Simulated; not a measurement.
# Al₂InAs₃: single-point calculation

The run: single-point calculation of Al₂InAs₃ (P3m1, 6 atoms in the cell). Method and program: DFT, PBE, paw_fr, spin-orbit coupling.

The structure was made by a generator, so it may or may not be a known phase.

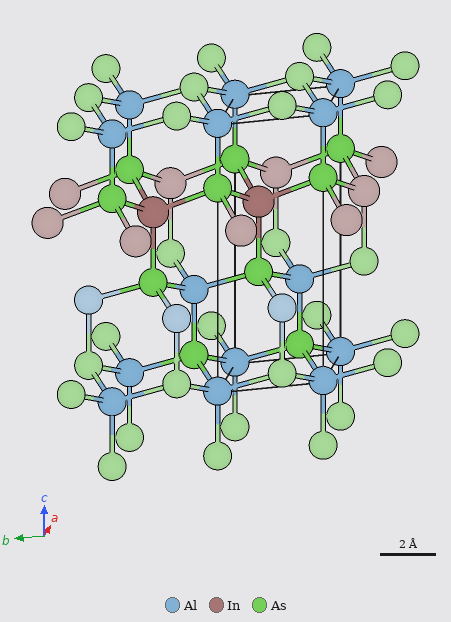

Figure 1. The structure as given in the input (ball-and-stick view of the cell of the calculation, repeated 1 × 2 × 1, seen at an oblique angle; neighbours outside the cell are drawn fainter).

## Input
```yaml
crystal:
  lattice:
    - [4.1554142228, 0.0, 0.0]
    - [-2.0777071114, 3.5986942802, 0.0]
    - [0.0, 0.0, 10.1899816]
  atoms:
    - { symbol: Al, position: [0.0, 0.0, 0.006753] }
    - { symbol: Al, position: [0.6666666667, 0.3333333333, 0.327211] }
    - { symbol: In, position: [0.3333333333, 0.6666666667, 0.664955] }
    - { symbol: As, position: [0.0, 0.0, 0.764844] }
    - { symbol: As, position: [0.3333333333, 0.6666666667, 0.403027] }
    - { symbol: As, position: [0.6666666667, 0.3333333333, 0.08321] }
basis:
  ecutwfc: 420
kpoints:
  mp_grid: { grid: [6, 6, 4] }
hamiltonian:
  xc: pbe
  pseudopotentials: { kind: paw_fr }
scf:
  occupations: { method: gaussian, width: 0.02 }
  lower_state_search: standard
output:
  forces: true
  eigenvalues: true
  stress: true
magnetization:
  noncollinear: true
  spin_orbit: true
```

Run on 4 threads of Arm Neoverse V1, 24 GiB of memory available, shared host.

Run as:
```bash
dft run input.yaml --threads 4 --pin off --max-ram 8192MiB --backend cpu --events-out ev --progress --plain --runs-dir out
```

## What the program printed
```
Engine: dft, aarch64-unknown-linux-gnu
Pseudopotentials: kind: paw_fr
Pseudopotential: Al, paw_fr, valence charge 3, recommended cutoff 420 eV (normal), Al.paw#standard-fr
Pseudopotential: In, paw_fr, valence charge 13, recommended cutoff 420 eV (normal), In.paw#standard-fr
Pseudopotential: As, paw_fr, valence charge 15, recommended cutoff 420 eV (normal), As.paw#standard-fr
Functional definition: PBE
  parameter kappa = 0.804
  parameter beta = 0.06672455060314922
  exchange = pbe_x(kappa = kappa, mu = beta*pi^2/3)
  correlation = pbe_c(beta = beta)
non-collinear run that drives no moment, with spin-orbit: no starting moment large enough to seed its density (crystal.atoms[].spin), no starting occupations that ask for one, no magnetisation constraint and no magnetic field, so the semilocal B_xc is pinned to zero
Crystal: 6 atoms, lattice volume = 152.382 Å³
Basis set: ecut = 420 eV, 2957 PW (Γ), exchange–correlation on 60×60×144 points (8 copies of the dense FFT grid, shifted against one another)
Bands: 78, of which v1, the nominal top of the filled ones, is band 64 counted from 1 (63 counted from 0)
Symmetry: 6 space group operations + 6 with time reversal
Magnetic group: BNS 156.50 (UNI 1280), of the structure as read, at distance tolerance 5.3e-5 Å
k-points: 24 of 144 (time reversal used)
Projection manifold: j_resolved (fully-relativistic pseudo-atomic orbitals)
Non-local potential: Al, projectors of the file, l = 0: 2, l = 1: 4, l = 2: 2
Non-local potential: In, projectors of the file, l = 0: 2, l = 1: 4, l = 2: 4, l = 3: 4
Non-local potential: As, projectors of the file, l = 0: 2, l = 1: 4, l = 2: 6, l = 3: 2
PAW form: soft (Blöchl's): semilocal exchange-correlation on the pseudo side does not see the compensation charge
PAW one-centre angular grid: Al, 110 points (default); XC on 64 Gauss nodes
PAW one-centre angular grid: In, 590 points (default); XC on 64 Gauss nodes
PAW one-centre angular grid: As, 590 points (default); XC on 64 Gauss nodes
Initial density: superposition of atomic densities (chi_scale 0.1, normalization cell, long waves kept (reshape's long-wave potential 0.21 eV rms))
Initial wavefunctions: pseudopotential atomic-orbital guess
Functional: x = pbe(κ = 0.804, μ = 0.2195149727645171), c = pbe(β = 0.06672455060314922)
SCF iter   1: F=—  HF=-21246.140267 eV  |F-HF|=—  |Δ(HF+E_count)|=         —  Δρ=3.29e-2  dr2=1.82e0  dr2_m=0.00e0 (ungated)  ethr=3.10e-3  |M|=0.00e0 ∫|m|=0.00e0 μB  |m|>n=0.0e0 m-floor=0.0e0 τ_xc=0.0e0  β_m=0.30  ⟨swp⟩=6.9  Hψ=8539  notcnv=0  defer=10
preconditioner: auto → Resta (q_TF=auto, 2.361 Å⁻¹)  ε∞=3.4  [insulator: Δε(μ)=0.769 eV  Ē_g=11.324 eV  σ=0.020 eV  W_gap=1.00  n_scr=36 (ndim 8)  ℏωp=17.5 eV  f_vac=0.000  D(μ)=0.00/eV (n_scr^D=0)  ε∞_Penn≈3.4]
spin=Noncollinear: Resta preconditioning applied to the charge; magnetization (m_x, m_y, m_z) channels mix plain (no charge-response kernel on spin).
SCF iter   2: F=—  HF=-21245.983985 eV  |F-HF|=—  |Δ(HF+E_count)|=   1.56e-1  Δρ=2.43e-2  dr2=9.54e-1  dr2_m=0.00e0 (ungated)  ethr=2.85e-3  |M|=0.00e0 ∫|m|=0.00e0 μB  |m|>n=0.0e0 m-floor=0.0e0 τ_xc=0.0e0  β_m=0.65  ⟨swp⟩=1.0  Hψ=2160  notcnv=0  defer=22
SCF iter   3: F=—  HF=-21245.827076 eV  |F-HF|=—  |Δ(HF+E_count)|=   1.57e-1  Δρ=3.20e-3  dr2=2.06e-2  dr2_m=0.00e0 (ungated)  ethr=1.49e-3  |M|=0.00e0 ∫|m|=0.00e0 μB  |m|>n=0.0e0 m-floor=0.0e0 τ_xc=0.0e0  β_m=0.66  ⟨swp⟩=2.1  Hψ=2182  notcnv=0  defer=115
SCF iter   4: F=—  HF=-21245.830009 eV  |F-HF|=—  |Δ(HF+E_count)|=   2.93e-3  Δρ=1.37e-3  dr2=3.32e-3  dr2_m=0.00e0 (ungated)  ethr=3.22e-5  |M|=0.00e0 ∫|m|=0.00e0 μB  |m|>n=0.0e0 m-floor=0.0e0 τ_xc=0.0e0  β_m=0.73  ⟨swp⟩=2.9  Hψ=3682  notcnv=0  defer=190
SCF iter   5: F=—  HF=-21245.832791 eV  |F-HF|=—  |Δ(HF+E_count)|=   2.78e-3  Δρ=4.85e-4  dr2=5.69e-4  dr2_m=0.00e0 (ungated)  ethr=5.19e-6  |M|=0.00e0 ∫|m|=0.00e0 μB  |m|>n=0.0e0 m-floor=0.0e0 τ_xc=0.0e0  β_m=0.75  ⟨swp⟩=2.0  Hψ=3172  notcnv=0  defer=190
SCF iter   6: F=—  HF=-21245.833344 eV  |F-HF|=—  |Δ(HF+E_count)|=   5.53e-4  Δρ=1.78e-4  dr2=6.66e-5  dr2_m=0.00e0 (ungated)  ethr=8.89e-7  |M|=0.00e0 ∫|m|=0.00e0 μB  |m|>n=0.0e0 m-floor=0.0e0 τ_xc=0.0e0  β_m=0.87  ⟨swp⟩=2.0  Hψ=3072  notcnv=0  defer=190
SCF iter   7: F=—  HF=-21245.833421 eV  |F-HF|=—  |Δ(HF+E_count)|=   7.67e-5  Δρ=3.90e-5  dr2=4.94e-6  dr2_m=0.00e0 (ungated)  ethr=1.04e-7  |M|=0.00e0 ∫|m|=0.00e0 μB  |m|>n=0.0e0 m-floor=0.0e0 τ_xc=0.0e0  β_m=0.89  ⟨swp⟩=2.0  Hψ=2364  notcnv=0  defer=190
SCF iter   8: F=—  HF=-21245.833425 eV  |F-HF|=—  |Δ(HF+E_count)|=   3.63e-6  Δρ=1.31e-5  dr2=8.91e-7  dr2_m=0.00e0 (ungated)  ethr=7.71e-9  |M|=0.00e0 ∫|m|=0.00e0 μB  |m|>n=0.0e0 m-floor=0.0e0 τ_xc=0.0e0  β_m=0.81  ⟨swp⟩=2.0  Hψ=3122  notcnv=0  defer=190
SCF iter   9: F=-21245.833425 eV  HF=-21245.833425 eV  |F-HF|=5.39e-8  |Δ(HF+E_count)|=   1.73e-7  Δρ=3.75e-6  dr2=2.56e-8  dr2_m=0.00e0 (ungated)  ethr=1.56e-10  |M|=0.00e0 ∫|m|=0.00e0 μB  |m|>n=0.0e0 m-floor=0.0e0 τ_xc=0.0e0  ⟨swp⟩=9.9  Hψ=9696  notcnv=0
SCF 1 converged in 9 iterations: F = -21245.833425 eV  dr2 = 2.56e-8
  greatest PAW one-centre occupation: 0.999 electrons in one spin orbital (limit 2), on the As atom at site 3 (counted from 0), in its partial waves of l = 2
```

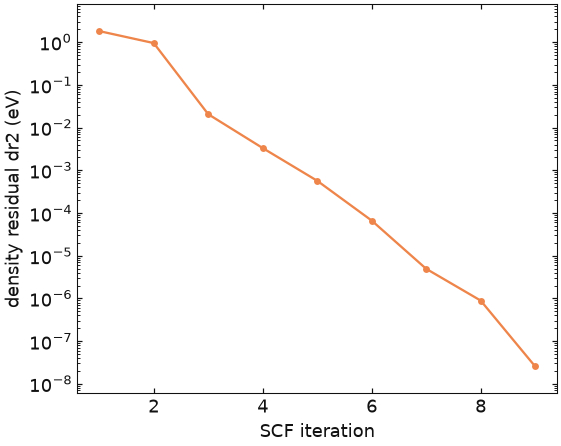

Figure 2. Convergence of the self-consistent field: density residual dr2 against the SCF iteration. The residual falls at every step.

```
SCF converged after 9 iterations
Magnetization: |M| = 0.0000 μB,  M = (+0.0000, +0.0000, +0.0000) μB
Absolute magnetization: 0.0000 μB (∫|m|)
  site 0: m = (+0.0000, +0.0000, +0.0000) μB, |m| = 0.0000 μB  (R = 1.02 Å)
  site 1: m = (+0.0000, +0.0000, +0.0000) μB, |m| = 0.0000 μB  (R = 1.03 Å)
  site 2: m = (+0.0000, +0.0000, +0.0000) μB, |m| = 0.0000 μB  (R = 1.08 Å)
  site 3: m = (+0.0000, +0.0000, +0.0000) μB, |m| = 0.0000 μB  (R = 1.02 Å)
  site 4: m = (+0.0000, +0.0000, +0.0000) μB, |m| = 0.0000 μB  (R = 1.04 Å)
  site 5: m = (+0.0000, +0.0000, +0.0000) μB, |m| = 0.0000 μB  (R = 1.03 Å)
Free energy (F): -21245.833425 eV
Harris-Foulkes:  -21245.833425 eV  (|F-HF|=5.39e-8)
Internal energy: -21245.833425 eV  (E = F + TS)
E sigma→0 (E₀):  -21245.833425 eV
Fermi energy:    7.061891 eV
--- Per-component energies (eV) ---
  E_band       = -874.856663
  E_kinetic    = 597.065607
  E_local      = -7990.678228  (includes V_loc(G=0)·N_el)
  E_nonlocal   = -1622.553093
  E_hartree    = 4076.556337
  E_xc         = -531.134029
  E_vxc        = -393.343455  (∫ρ·V_xc dr)
  E_paw        = -10600.257548  (= ΣΔE_a)
  E_vpaw       = 381.541459  (= ΣTr[D̂ρ^β])
  E_aug_tail   = 0.000047  (compensation charges beyond the density's cutoff)
  E_ewald      = -5174.832518
  E_smearing   = -0.000000  (= −TS)
  E_closure    = 0.000000  (closes the sum)
  Σ components = -21245.833425   (vs F -21245.833425, Δ=0.00e0)
--- Forces (eV/Å), atoms counted from 1 ---
  atom   1  Al     0.00000000    -0.00000000     0.00217162
  atom   2  Al     0.00000000    -0.00000000    -0.00012685
  atom   3  In     0.00000000    -0.00000000    -0.00047081
  atom   4  As     0.00000000     0.00000000    -0.00289228
  atom   5  As     0.00000000     0.00000000     0.00282542
  atom   6  As     0.00000000     0.00000000    -0.00150319
  max |Σ_I F_I| component: 3.90e-6 eV/Å
--- Stress (GPa, compression-positive) ---
       -0.029187       0.000000      -0.000000
        0.000000      -0.029187       0.000000
       -0.000000       0.000000      -0.024888
  P = ⅓ Tr σ = -0.0278 GPa (-0.278 kbar)
--- Band table (eV; the first three rows and the last of 24) ---
  k-point 0: bands = ["-28.6718", "-28.6718", "-28.6549", "-28.6549", "-28.5736", "-28.5736", "-28.5691", "-28.5691", "-28.4653", "-28.4653", "-28.4624", "-28.4624", "-27.9472", "-27.9472", "-27.9369", "-27.9369", "-27.9244", "-27.9244", "-27.8490", "-27.8490", "-27.8424", "-27.8424", "-27.8416", "-27.8416", "-27.7411", "-27.7411", "-27.7349", "-27.7349", "-27.7348", "-27.7348", "-8.0246", "-8.0246", "-8.0173", "-8.0173", "-7.2326", "-7.2326", "-7.1587", "-7.1587", "-7.1282", "-7.1282", "-5.1815", "-5.1815", "-4.2864", "-4.2864", "-4.2805", "-4.2805", "1.8063", "1.8063", "2.1326", "2.1326", "5.3860", "5.3860", "5.5559", "5.5559", "5.6854", "5.6854", "5.8816", "5.8816", "6.2899", "6.2899", "6.6286", "6.6286", "6.7928", "6.7928", "7.3310", "7.3310", "8.0322", "8.0322", "8.4429", "8.4429", "10.3766", "10.3766", "10.4820", "10.4820", "10.5610", "10.5610", "10.8401", "10.8401"]
  k-point 1: bands = ["-28.6718", "-28.6718", "-28.6549", "-28.6549", "-28.5736", "-28.5736", "-28.5691", "-28.5691", "-28.4653", "-28.4653", "-28.4624", "-28.4624", "-27.9472", "-27.9472", "-27.9369", "-27.9369", "-27.9244", "-27.9244", "-27.8490", "-27.8490", "-27.8424", "-27.8424", "-27.8416", "-27.8416", "-27.7411", "-27.7411", "-27.7349", "-27.7349", "-27.7348", "-27.7348", "-8.0246", "-8.0246", "-8.0173", "-8.0173", "-7.2327", "-7.2327", "-7.1587", "-7.1587", "-7.1282", "-7.1282", "-5.1169", "-5.1169", "-4.6284", "-4.6284", "-3.9771", "-3.9771", "1.2309", "1.2309", "3.0027", "3.0027", "5.3563", "5.3563", "5.4620", "5.4620", "5.5310", "5.5318", "5.7554", "5.7554", "5.9333", "5.9349", "6.5235", "6.5235", "6.7506", "6.7516", "7.9364", "7.9364", "8.0501", "8.0501", "8.5302", "8.5302", "10.4724", "10.4724", "10.5795", "10.5795", "10.5814", "10.5837", "10.8170", "10.8170"]
  k-point 2: bands = ["-28.6718", "-28.6718", "-28.6549", "-28.6549", "-28.5736", "-28.5736", "-28.5691", "-28.5691", "-28.4653", "-28.4653", "-28.4624", "-28.4624", "-27.9472", "-27.9472", "-27.9369", "-27.9369", "-27.9244", "-27.9244", "-27.8490", "-27.8490", "-27.8424", "-27.8424", "-27.8416", "-27.8416", "-27.7411", "-27.7411", "-27.7349", "-27.7349", "-27.7348", "-27.7348", "-8.0246", "-8.0246", "-8.0173", "-8.0173", "-7.2327", "-7.2327", "-7.1587", "-7.1587", "-7.1282", "-7.1282", "-4.9615", "-4.9615", "-4.8859", "-4.8859", "-3.8481", "-3.8481", "0.9662", "0.9662", "4.0228", "4.0228", "4.3901", "4.3901", "5.3381", "5.3381", "5.5113", "5.5113", "5.8042", "5.8042", "5.9857", "5.9857", "6.4720", "6.4720", "6.7060", "6.7060", "7.9633", "7.9633", "8.3525", "8.3525", "8.6563", "8.6563", "10.6356", "10.6356", "10.6928", "10.6928", "10.7238", "10.7238", "10.7595", "10.7595"]
  k-point 23: bands = ["-28.6717", "-28.6717", "-28.6546", "-28.6545", "-28.5733", "-28.5732", "-28.5691", "-28.5690", "-28.4651", "-28.4649", "-28.4623", "-28.4622", "-27.9469", "-27.9469", "-27.9370", "-27.9369", "-27.9240", "-27.9238", "-27.8487", "-27.8485", "-27.8421", "-27.8421", "-27.8417", "-27.8416", "-27.7408", "-27.7407", "-27.7350", "-27.7349", "-27.7345", "-27.7345", "-8.0870", "-8.0431", "-8.0073", "-7.9792", "-7.3137", "-7.2077", "-7.1821", "-7.1410", "-7.1356", "-7.1113", "-3.6481", "-3.6472", "-3.5566", "-3.5557", "-3.1791", "-3.1764", "1.2023", "1.2442", "1.3179", "1.3236", "1.3736", "1.3737", "3.2623", "3.2920", "3.3596", "3.3903", "3.7067", "3.7100", "4.4347", "4.4462", "4.4827", "4.5155", "4.5394", "4.5647", "9.7858", "9.8028", "10.1192", "10.1465", "10.4197", "10.4274", "10.6196", "10.7013", "10.7284", "10.7706", "10.8276", "10.8378", "12.2131", "12.3157"]
```

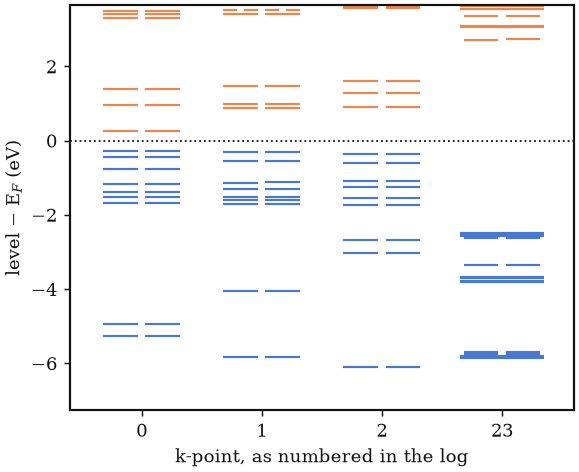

Figure 3. Kohn–Sham levels near the Fermi level (dotted) at the few k-points that the log prints; levels within 0.02 eV of each other stand side by side. Among these points the highest filled and lowest empty levels are 0.54 eV apart, which is the gap on the mesh.

## Results in brief

- outcome: converged
- space group (tolerance 0.01 Å): P3m1 (156)
- electrons treated: 64
- free energy: −21245.8334 eV
- Fermi energy: 7.062 eV
- gap on the k-point mesh: 0.54 eV
- net moment of the cell: 0.00 μB
- integrated absolute moment: 0.00 μB
- pressure: −0.03 GPa
- largest force (length of the vector): 0.003 eV/Å
- wall time: 31 s (CPU time 1.8 min)
- peak memory: 1.4 GiB

Settings chosen away from the usual ones: hamiltonian.pseudopotentials set to {"kind": "paw_fr"}; magnetization set to {"noncollinear": true, "spin_orbit": true}; scf.lower_state_search set to standard.
